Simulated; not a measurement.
**Molecular dynamics of CH5BO (part 1 of 2)**

- system: CH5BO
- method: RKS B3LYP-D4/cc-pVDZ

It belongs to a series of runs on one base structure; here: dynamics from the start. Figures and captions count atoms from 1; the log counts them from 0 in places.

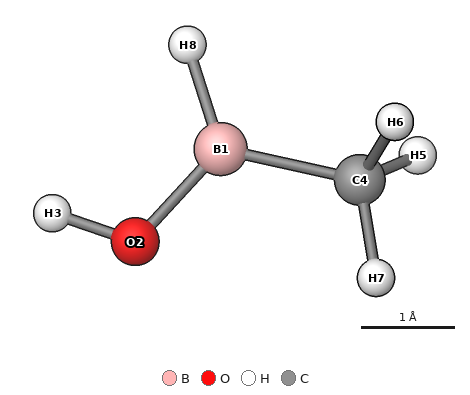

*The starting structure (ball-and-stick view, seen at a tilt; atoms are numbered from 1 in the order of the input).*

### The input
```yaml
crystal:
  periodic: [false, false, false]
  atoms:
    - { symbol: B, position_ang: [0.010556, -0.11443, 0.006432] }
    - { symbol: O, position_ang: [-0.016337, 0.123067, 1.346932] }
    - { symbol: H, position_ang: [-0.900045, 0.019898, 1.725327] }
    - { symbol: C, position_ang: [1.370885, 0.009452, -0.759165] }
    - { symbol: H, position_ang: [1.61796, -0.947422, -1.255643] }
    - { symbol: H, position_ang: [1.284639, 0.747745, -1.577885] }
    - { symbol: H, position_ang: [2.214588, 0.297695, -0.112108] }
    - { symbol: H, position_ang: [-1.017146, -0.417505, -0.56759] }
basis:
  gaussian: { orbitals: cc-pVDZ }
hamiltonian:
  xc: b3lyp
  dispersion: d4
md:
  timestep: 0.5
  n_steps: 100
  ensemble: nvt_langevin
  temperature: 400.0
  initial_velocities: maxwell_boltzmann
  seed: 129438
  friction: 0.005
  temperature_schedule:
    - { n_steps: 25, end_temperature: 400.0 }
    - { n_steps: 75, end_temperature: 100.0 }
```

Command:
```bash
dft run input.yaml --threads 1 --pin off --max-ram 2048MiB --backend cpu --events-out ev --progress --plain --runs-dir out
```

### The program's output
```
Engine: dft, aarch64-unknown-linux-gnu
Functional definition: B3LYP
  parameter a0 = 0.2
  parameter ax = 0.72
  parameter ac = 0.81
  exchange = (1 - a0 - ax)*slater_x + ax*b88_x + a0*exact_x
  correlation = (1 - ac)*vwn_rpa_c + ac*lyp_c
703 factors; integrals over basis functions are off by at most 3.8e-4 eV
mean field evaluation 1: about -3836.5771 eV, gradient 5.8e1 eV
mean field evaluation 2: about -3829.8440 eV, gradient 8.2e1 eV
mean field evaluation 4: about -3843.6229 eV, gradient 2.9e0 eV
mean field evaluation 8: about -3843.6389 eV, gradient 8.1e-2 eV
mean field -3843.63890120 eV, -141.2511243071 hartree, gradient 4.9e-5 eV, S^2 0.000000; 0 other end points of the search recorded, 0 dependent functions left out
the calculation of the forces begins
reference -3843.63910292 eV, -141.2511317202 hartree; 12, 12 occupied and 55, 55 virtual orbitals, 703 factors
md step     0: t =     0.00 fs  T =   350.0 K (target 400.0 K)  F+E_penalty+E_count = -3843.77570992 eV  E_kin = 0.361928 eV  (23 SCF iters)
these checks for a lower state are left out or cut short: starts, cluster_reference, orbital_swaps, neighbouring_geometries, increment
703 factors; integrals over basis functions are off by at most 3.8e-4 eV
mean field evaluation 16: about -3843.6260 eV, gradient 5.3e-3 eV
mean field -3843.62298607 eV, -141.2505394367 hartree, gradient 2.7e-5 eV, S^2 0.000000; 0 other end points of the search recorded, 0 dependent functions left out
the calculation of the forces begins
reference -3843.62318781 eV, -141.2505468507 hartree; 12, 12 occupied and 55, 55 virtual orbitals, 703 factors
md step     1: t =     0.50 fs  T =   311.4 K (target 400.0 K)  F+E_penalty+E_count = -3843.75972326 eV  E_kin = 0.322045 eV  (23 SCF iters, 3 dispersion substeps)
[... from here on the SCF iterations and repeated set-up lines of each step are left out, up to the last step ...]
md step     2: t =     1.00 fs  T =   269.5 K (target 400.0 K)  F+E_penalty+E_count = -3843.71637414 eV  E_kin = 0.278728 eV  (23 SCF iters, 3 dispersion substeps)
md step     3: t =     1.50 fs  T =   215.0 K (target 400.0 K)  F+E_penalty+E_count = -3843.65601390 eV  E_kin = 0.222358 eV  (23 SCF iters, 3 dispersion substeps)
md step     4: t =     2.00 fs  T =   159.2 K (target 400.0 K)  F+E_penalty+E_count = -3843.59530067 eV  E_kin = 0.164642 eV  (24 SCF iters, 3 dispersion substeps)
md step     5: t =     2.50 fs  T =   111.7 K (target 400.0 K)  F+E_penalty+E_count = -3843.55345125 eV  E_kin = 0.115487 eV  (24 SCF iters, 3 dispersion substeps)
md step     6: t =     3.00 fs  T =   106.5 K (target 400.0 K)  F+E_penalty+E_count = -3843.54146116 eV  E_kin = 0.110087 eV  (24 SCF iters, 3 dispersion substeps)
md step     7: t =     3.50 fs  T =   141.1 K (target 400.0 K)  F+E_penalty+E_count = -3843.56023559 eV  E_kin = 0.145913 eV  (23 SCF iters, 3 dispersion substeps)
md step     8: t =     4.00 fs  T =   172.0 K (target 400.0 K)  F+E_penalty+E_count = -3843.59881079 eV  E_kin = 0.177853 eV  (23 SCF iters, 3 dispersion substeps)
md step     9: t =     4.50 fs  T =   209.1 K (target 400.0 K)  F+E_penalty+E_count = -3843.63901569 eV  E_kin = 0.216178 eV  (22 SCF iters, 3 dispersion substeps)
md step    10: t =     5.00 fs  T =   249.6 K (target 400.0 K)  F+E_penalty+E_count = -3843.66520889 eV  E_kin = 0.258153 eV  (23 SCF iters, 3 dispersion substeps)
md step    11: t =     5.50 fs  T =   273.6 K (target 400.0 K)  F+E_penalty+E_count = -3843.66697984 eV  E_kin = 0.282904 eV  (23 SCF iters, 3 dispersion substeps)
md step    12: t =     6.00 fs  T =   256.8 K (target 400.0 K)  F+E_penalty+E_count = -3843.64169386 eV  E_kin = 0.265564 eV  (23 SCF iters, 3 dispersion substeps)
md step    13: t =     6.50 fs  T =   215.8 K (target 400.0 K)  F+E_penalty+E_count = -3843.59828562 eV  E_kin = 0.223178 eV  (24 SCF iters, 3 dispersion substeps)
md step    14: t =     7.00 fs  T =   178.5 K (target 400.0 K)  F+E_penalty+E_count = -3843.55227395 eV  E_kin = 0.184588 eV  (24 SCF iters, 3 dispersion substeps)
md step    15: t =     7.50 fs  T =   131.5 K (target 400.0 K)  F+E_penalty+E_count = -3843.51352398 eV  E_kin = 0.136013 eV  (24 SCF iters, 3 dispersion substeps)
md step    16: t =     8.00 fs  T =   112.1 K (target 400.0 K)  F+E_penalty+E_count = -3843.48775167 eV  E_kin = 0.115964 eV  (24 SCF iters, 3 dispersion substeps)
md step    17: t =     8.50 fs  T =   105.7 K (target 400.0 K)  F+E_penalty+E_count = -3843.47960990 eV  E_kin = 0.109312 eV  (24 SCF iters, 3 dispersion substeps)
md step    18: t =     9.00 fs  T =   108.2 K (target 400.0 K)  F+E_penalty+E_count = -3843.48521978 eV  E_kin = 0.111842 eV  (24 SCF iters, 3 dispersion substeps)
md step    19: t =     9.50 fs  T =   121.9 K (target 400.0 K)  F+E_penalty+E_count = -3843.49857006 eV  E_kin = 0.126007 eV  (24 SCF iters, 3 dispersion substeps)
md step    20: t =    10.00 fs  T =   140.7 K (target 400.0 K)  F+E_penalty+E_count = -3843.51664013 eV  E_kin = 0.145524 eV  (24 SCF iters, 3 dispersion substeps)
md step    21: t =    10.50 fs  T =   162.8 K (target 400.0 K)  F+E_penalty+E_count = -3843.53460385 eV  E_kin = 0.168366 eV  (24 SCF iters, 3 dispersion substeps)
md step    22: t =    11.00 fs  T =   188.7 K (target 400.0 K)  F+E_penalty+E_count = -3843.55015407 eV  E_kin = 0.195144 eV  (24 SCF iters, 3 dispersion substeps)
md step    23: t =    11.50 fs  T =   204.9 K (target 400.0 K)  F+E_penalty+E_count = -3843.56609000 eV  E_kin = 0.211851 eV  (24 SCF iters, 3 dispersion substeps)
md step    24: t =    12.00 fs  T =   220.0 K (target 400.0 K)  F+E_penalty+E_count = -3843.58629917 eV  E_kin = 0.227539 eV  (24 SCF iters, 3 dispersion substeps)
md step    25: t =    12.50 fs  T =   238.5 K (target 400.0 K)  F+E_penalty+E_count = -3843.61051839 eV  E_kin = 0.246674 eV  (24 SCF iters, 3 dispersion substeps)
md step    26: t =    13.00 fs  T =   251.7 K (target 398.0 K)  F+E_penalty+E_count = -3843.63385859 eV  E_kin = 0.260316 eV  (24 SCF iters, 3 dispersion substeps)
md step    27: t =    13.50 fs  T =   279.7 K (target 394.0 K)  F+E_penalty+E_count = -3843.65186976 eV  E_kin = 0.289200 eV  (24 SCF iters, 3 dispersion substeps)
md step    28: t =    14.00 fs  T =   284.6 K (target 390.0 K)  F+E_penalty+E_count = -3843.65798336 eV  E_kin = 0.294340 eV  (24 SCF iters, 3 dispersion substeps)
md step    29: t =    14.50 fs  T =   278.1 K (target 386.0 K)  F+E_penalty+E_count = -3843.64766203 eV  E_kin = 0.287625 eV  (24 SCF iters, 3 dispersion substeps)
md step    30: t =    15.00 fs  T =   236.4 K (target 382.0 K)  F+E_penalty+E_count = -3843.62299121 eV  E_kin = 0.244497 eV  (24 SCF iters, 3 dispersion substeps)
md step    31: t =    15.50 fs  T =   199.7 K (target 378.0 K)  F+E_penalty+E_count = -3843.59676674 eV  E_kin = 0.206490 eV  (24 SCF iters, 3 dispersion substeps)
md step    32: t =    16.00 fs  T =   179.3 K (target 374.0 K)  F+E_penalty+E_count = -3843.58128870 eV  E_kin = 0.185386 eV  (24 SCF iters, 3 dispersion substeps)
md step    33: t =    16.50 fs  T =   175.9 K (target 370.0 K)  F+E_penalty+E_count = -3843.57744098 eV  E_kin = 0.181922 eV  (24 SCF iters, 3 dispersion substeps)
md step    34: t =    17.00 fs  T =   187.7 K (target 366.0 K)  F+E_penalty+E_count = -3843.58138302 eV  E_kin = 0.194124 eV  (24 SCF iters, 3 dispersion substeps)
md step    35: t =    17.50 fs  T =   181.3 K (target 362.0 K)  F+E_penalty+E_count = -3843.58706956 eV  E_kin = 0.187522 eV  (24 SCF iters, 3 dispersion substeps)
md step    36: t =    18.00 fs  T =   183.6 K (target 358.0 K)  F+E_penalty+E_count = -3843.59006063 eV  E_kin = 0.189859 eV  (23 SCF iters, 3 dispersion substeps)
md step    37: t =    18.50 fs  T =   181.6 K (target 354.0 K)  F+E_penalty+E_count = -3843.59011868 eV  E_kin = 0.187749 eV  (23 SCF iters, 3 dispersion substeps)
md step    38: t =    19.00 fs  T =   186.8 K (target 350.0 K)  F+E_penalty+E_count = -3843.58971716 eV  E_kin = 0.193200 eV  (23 SCF iters, 3 dispersion substeps)
md step    39: t =    19.50 fs  T =   198.8 K (target 346.0 K)  F+E_penalty+E_count = -3843.59284578 eV  E_kin = 0.205529 eV  (24 SCF iters, 3 dispersion substeps)
md step    40: t =    20.00 fs  T =   207.6 K (target 342.0 K)  F+E_penalty+E_count = -3843.60098425 eV  E_kin = 0.214627 eV  (24 SCF iters, 3 dispersion substeps)
md step    41: t =    20.50 fs  T =   214.7 K (target 338.0 K)  F+E_penalty+E_count = -3843.61111820 eV  E_kin = 0.222035 eV  (24 SCF iters, 3 dispersion substeps)
md step    42: t =    21.00 fs  T =   215.0 K (target 334.0 K)  F+E_penalty+E_count = -3843.61691688 eV  E_kin = 0.222308 eV  (23 SCF iters, 3 dispersion substeps)
md step    43: t =    21.50 fs  T =   208.8 K (target 330.0 K)  F+E_penalty+E_count = -3843.61166008 eV  E_kin = 0.215874 eV  (23 SCF iters, 3 dispersion substeps)
md step    44: t =    22.00 fs  T =   184.6 K (target 326.0 K)  F+E_penalty+E_count = -3843.59430139 eV  E_kin = 0.190864 eV  (23 SCF iters, 3 dispersion substeps)
md step    45: t =    22.50 fs  T =   166.0 K (target 322.0 K)  F+E_penalty+E_count = -3843.56813909 eV  E_kin = 0.171630 eV  (23 SCF iters, 3 dispersion substeps)
md step    46: t =    23.00 fs  T =   138.5 K (target 318.0 K)  F+E_penalty+E_count = -3843.54303047 eV  E_kin = 0.143244 eV  (24 SCF iters, 3 dispersion substeps)
md step    47: t =    23.50 fs  T =   136.8 K (target 314.0 K)  F+E_penalty+E_count = -3843.53121191 eV  E_kin = 0.141474 eV  (24 SCF iters, 3 dispersion substeps)
md step    48: t =    24.00 fs  T =   142.7 K (target 310.0 K)  F+E_penalty+E_count = -3843.53973119 eV  E_kin = 0.147606 eV  (24 SCF iters, 3 dispersion substeps)
md step    49: t =    24.50 fs  T =   180.0 K (target 306.0 K)  F+E_penalty+E_count = -3843.56995887 eV  E_kin = 0.186137 eV  (24 SCF iters, 3 dispersion substeps)
md step    50: t =    25.00 fs  T =   210.9 K (target 302.0 K)  F+E_penalty+E_count = -3843.61119249 eV  E_kin = 0.218073 eV  (24 SCF iters, 3 dispersion substeps)
md step    51: t =    25.50 fs  T =   265.2 K (target 298.0 K)  F+E_penalty+E_count = -3843.65167739 eV  E_kin = 0.274259 eV  (23 SCF iters, 3 dispersion substeps)
md step    52: t =    26.00 fs  T =   289.7 K (target 294.0 K)  F+E_penalty+E_count = -3843.68148242 eV  E_kin = 0.299619 eV  (24 SCF iters, 3 dispersion substeps)
md step    53: t =    26.50 fs  T =   298.7 K (target 290.0 K)  F+E_penalty+E_count = -3843.69514181 eV  E_kin = 0.308832 eV  (24 SCF iters, 3 dispersion substeps)
md step    54: t =    27.00 fs  T =   299.6 K (target 286.0 K)  F+E_penalty+E_count = -3843.69269052 eV  E_kin = 0.309825 eV  (23 SCF iters, 3 dispersion substeps)
md step    55: t =    27.50 fs  T =   283.5 K (target 282.0 K)  F+E_penalty+E_count = -3843.67676169 eV  E_kin = 0.293136 eV  (23 SCF iters, 3 dispersion substeps)
md step    56: t =    28.00 fs  T =   259.2 K (target 278.0 K)  F+E_penalty+E_count = -3843.65357613 eV  E_kin = 0.268064 eV  (23 SCF iters, 3 dispersion substeps)
md step    57: t =    28.50 fs  T =   235.1 K (target 274.0 K)  F+E_penalty+E_count = -3843.62963735 eV  E_kin = 0.243088 eV  (25 SCF iters, 3 dispersion substeps)
md step    58: t =    29.00 fs  T =   227.2 K (target 270.0 K)  F+E_penalty+E_count = -3843.60969831 eV  E_kin = 0.234944 eV  (25 SCF iters, 3 dispersion substeps)
md step    59: t =    29.50 fs  T =   216.2 K (target 266.0 K)  F+E_penalty+E_count = -3843.59692732 eV  E_kin = 0.223571 eV  (25 SCF iters, 3 dispersion substeps)
md step    60: t =    30.00 fs  T =   218.4 K (target 262.0 K)  F+E_penalty+E_count = -3843.59505313 eV  E_kin = 0.225818 eV  (25 SCF iters, 3 dispersion substeps)
md step    61: t =    30.50 fs  T =   226.5 K (target 258.0 K)  F+E_penalty+E_count = -3843.60292250 eV  E_kin = 0.234199 eV  (24 SCF iters, 3 dispersion substeps)
md step    62: t =    31.00 fs  T =   232.3 K (target 254.0 K)  F+E_penalty+E_count = -3843.61510959 eV  E_kin = 0.240197 eV  (25 SCF iters, 3 dispersion substeps)
md step    63: t =    31.50 fs  T =   247.1 K (target 250.0 K)  F+E_penalty+E_count = -3843.62791480 eV  E_kin = 0.255520 eV  (25 SCF iters, 3 dispersion substeps)
md step    64: t =    32.00 fs  T =   258.7 K (target 246.0 K)  F+E_penalty+E_count = -3843.63651431 eV  E_kin = 0.267559 eV  (25 SCF iters, 3 dispersion substeps)
md step    65: t =    32.50 fs  T =   270.2 K (target 242.0 K)  F+E_penalty+E_count = -3843.63754425 eV  E_kin = 0.279384 eV  (23 SCF iters, 3 dispersion substeps)
md step    66: t =    33.00 fs  T =   280.5 K (target 238.0 K)  F+E_penalty+E_count = -3843.62825573 eV  E_kin = 0.290029 eV  (24 SCF iters, 3 dispersion substeps)
md step    67: t =    33.50 fs  T =   268.3 K (target 234.0 K)  F+E_penalty+E_count = -3843.60864427 eV  E_kin = 0.277453 eV  (24 SCF iters, 3 dispersion substeps)
md step    68: t =    34.00 fs  T =   245.5 K (target 230.0 K)  F+E_penalty+E_count = -3843.58163351 eV  E_kin = 0.253900 eV  (24 SCF iters, 3 dispersion substeps)
md step    69: t =    34.50 fs  T =   210.8 K (target 226.0 K)  F+E_penalty+E_count = -3843.55119962 eV  E_kin = 0.217957 eV  (24 SCF iters, 3 dispersion substeps)
md step    70: t =    35.00 fs  T =   190.6 K (target 222.0 K)  F+E_penalty+E_count = -3843.52294085 eV  E_kin = 0.197088 eV  (25 SCF iters, 3 dispersion substeps)
md step    71: t =    35.50 fs  T =   171.9 K (target 218.0 K)  F+E_penalty+E_count = -3843.49953917 eV  E_kin = 0.177721 eV  (25 SCF iters, 3 dispersion substeps)
md step    72: t =    36.00 fs  T =   154.9 K (target 214.0 K)  F+E_penalty+E_count = -3843.48274702 eV  E_kin = 0.160192 eV  (25 SCF iters, 3 dispersion substeps)
md step    73: t =    36.50 fs  T =   148.6 K (target 210.0 K)  F+E_penalty+E_count = -3843.47568086 eV  E_kin = 0.153667 eV  (25 SCF iters, 3 dispersion substeps)
md step    74: t =    37.00 fs  T =   153.0 K (target 206.0 K)  F+E_penalty+E_count = -3843.48152507 eV  E_kin = 0.158193 eV  (25 SCF iters, 3 dispersion substeps)
md step    75: t =    37.50 fs  T =   168.7 K (target 202.0 K)  F+E_penalty+E_count = -3843.50239899 eV  E_kin = 0.174425 eV  (24 SCF iters, 3 dispersion substeps)
md step    76: t =    38.00 fs  T =   205.1 K (target 198.0 K)  F+E_penalty+E_count = -3843.53608056 eV  E_kin = 0.212120 eV  (24 SCF iters, 3 dispersion substeps)
md step    77: t =    38.50 fs  T =   243.8 K (target 194.0 K)  F+E_penalty+E_count = -3843.57526639 eV  E_kin = 0.252115 eV  (23 SCF iters, 3 dispersion substeps)
md step    78: t =    39.00 fs  T =   292.2 K (target 190.0 K)  F+E_penalty+E_count = -3843.61212136 eV  E_kin = 0.302107 eV  (23 SCF iters, 3 dispersion substeps)
md step    79: t =    39.50 fs  T =   313.0 K (target 186.0 K)  F+E_penalty+E_count = -3843.63900678 eV  E_kin = 0.323708 eV  (23 SCF iters, 3 dispersion substeps)
md step    80: t =    40.00 fs  T =   318.9 K (target 182.0 K)  F+E_penalty+E_count = -3843.65071861 eV  E_kin = 0.329790 eV  (23 SCF iters, 3 dispersion substeps)
md step    81: t =    40.50 fs  T =   317.7 K (target 178.0 K)  F+E_penalty+E_count = -3843.64814090 eV  E_kin = 0.328518 eV  (24 SCF iters, 3 dispersion substeps)
md step    82: t =    41.00 fs  T =   307.6 K (target 174.0 K)  F+E_penalty+E_count = -3843.63544656 eV  E_kin = 0.318121 eV  (23 SCF iters, 3 dispersion substeps)
md step    83: t =    41.50 fs  T =   287.2 K (target 170.0 K)  F+E_penalty+E_count = -3843.61865622 eV  E_kin = 0.297003 eV  (23 SCF iters, 3 dispersion substeps)
md step    84: t =    42.00 fs  T =   271.8 K (target 166.0 K)  F+E_penalty+E_count = -3843.60036618 eV  E_kin = 0.281085 eV  (22 SCF iters, 3 dispersion substeps)
md step    85: t =    42.50 fs  T =   253.7 K (target 162.0 K)  F+E_penalty+E_count = -3843.58009430 eV  E_kin = 0.262370 eV  (23 SCF iters, 3 dispersion substeps)
md step    86: t =    43.00 fs  T =   232.4 K (target 158.0 K)  F+E_penalty+E_count = -3843.55920597 eV  E_kin = 0.240291 eV  (22 SCF iters, 3 dispersion substeps)
md step    87: t =    43.50 fs  T =   220.6 K (target 154.0 K)  F+E_penalty+E_count = -3843.54184595 eV  E_kin = 0.228129 eV  (23 SCF iters, 3 dispersion substeps)
md step    88: t =    44.00 fs  T =   209.3 K (target 150.0 K)  F+E_penalty+E_count = -3843.53094999 eV  E_kin = 0.216474 eV  (23 SCF iters, 3 dispersion substeps)
```

The B3LYP-D4/cc-pVDZ dynamics run behind this (8 atoms in its input) took 2.7 min of wall time on one thread of Arm Neoverse V1, with a peak memory of 0.11 GiB. The host was shared, so the time is rough. The program was a development build.
